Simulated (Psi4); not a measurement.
**Single-point calculation of C$_{2}$H$_{5}$Al (charge +1)**

C$_{2}$H$_{5}$Al, charge +1, multiplicity 2, computed with TPSS/def2-SVPD, UKS (Psi4 1.11).

The run did not end well. The geometry is that of the parent species in another charge or spin state. The geometry comes from this level: PBE0-D4/def2-TZVP.

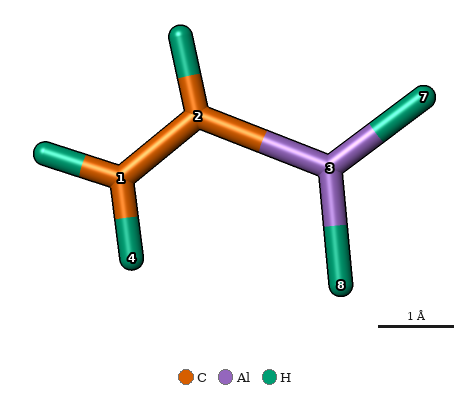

**Figure 1.** The input geometry (stick view, seen on its broad side; atoms are numbered from 1 in the order of the input). Sticks mark near contacts. Bond lengths as drawn: Al–C 1.94 Å, Al–H 1.59 Å, C–C 1.34 Å and C–H 1.09 Å.

What the run reported:

| quantity | value |
| --- | --- |
| outcome | stopped at the time limit |
| hardware | 1 thread of Intel Xeon @ 2.50GHz (Skylake/Cascade Lake), 128 GiB of memory available, shared host |
| wall time | 3.3 min |
| peak memory | 0.7 GiB |

The run was cut off by its time limit, so the output is incomplete.

Input (c2h5al.json):
```
{
  "schema_name": "qcschema_input",
  "schema_version": 1,
  "molecule": {
    "schema_name": "qcschema_molecule",
    "schema_version": 2,
    "symbols": ["C", "C", "Al", "H", "H", "H", "H", "H"],
    "geometry": [-1.94622894, 1.5669609, -0.67463223, 0.3760555, 1.23021171, 0.26097118, 1.75895708, -2.15296497, 0.49510824, -3.09329269, -0.01625164, -1.31430452, -2.82514056, 3.41908148, -0.85396724, 1.39008254, 2.92170556, 0.85547902, 4.50510708, -2.67944267, 1.58302357, 0.00831479, -4.39739269, -0.45712475],
    "molecular_charge": 1,
    "molecular_multiplicity": 2,
    "fix_symmetry": "c1"
  },
  "driver": "energy",
  "model": {
    "method": "tpss",
    "basis": "def2-SVPD"
  },
  "keywords": {
    "reference": "uks",
    "puream": true,
    "e_convergence": 1e-09,
    "d_convergence": 1e-08,
    "scf_type": "pk",
    "dft_radial_points": 99,
    "dft_spherical_points": 590,
    "maxiter": 200,
    "scf_properties": ["LOWDIN_CHARGES", "DIPOLE", "WIBERG_LOWDIN_INDICES"]
  }
}
```

Launch command:
```bash
psi4 --qcschema c2h5al.json -n 1 --memory 1600MB
```

File result.json:
```
{
 "driver": "energy",
 "model": {
  "method": "tpss",
  "basis": "def2-SVPD"
 }
}
```
